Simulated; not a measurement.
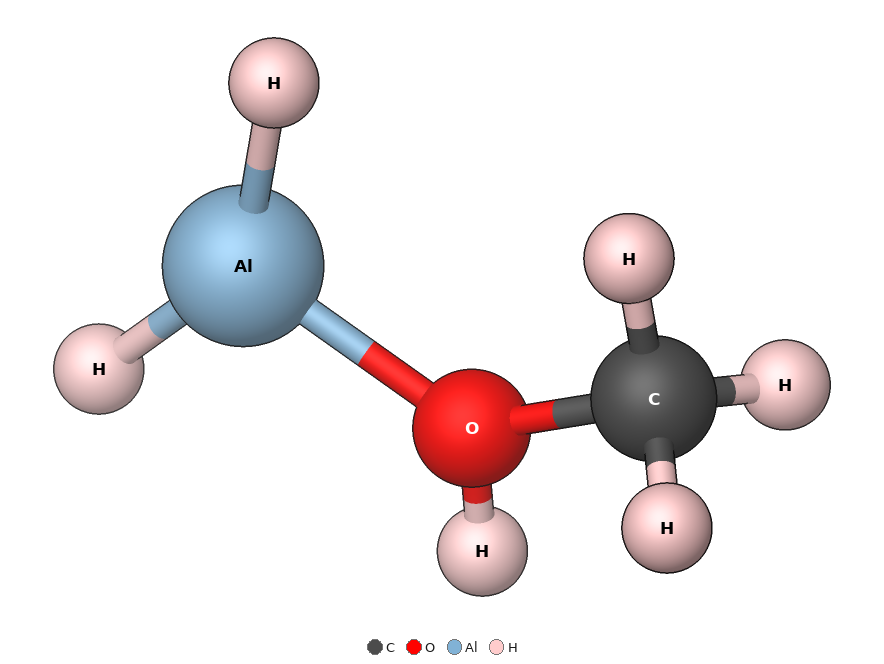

State: charge +1, singlet. The computed structure is the end point of a PBE0-D4/def2-TZVP optimisation. No frequency run is at hand to confirm it as a minimum. Method: RKS PBE-D4/def2-TZVPP.

What does the calculation give?

The species is CH₆AlO⁺ (`C[OH+][AlH2]`).
- dispersion correction: −9.4 kJ/mol

The PBE-D4/def2-TZVPP run behind this (9 atoms in its input) took 1.8 s (wall time) on 2 threads of Arm Neoverse V1. The host was shared with other jobs. The program was a development build.
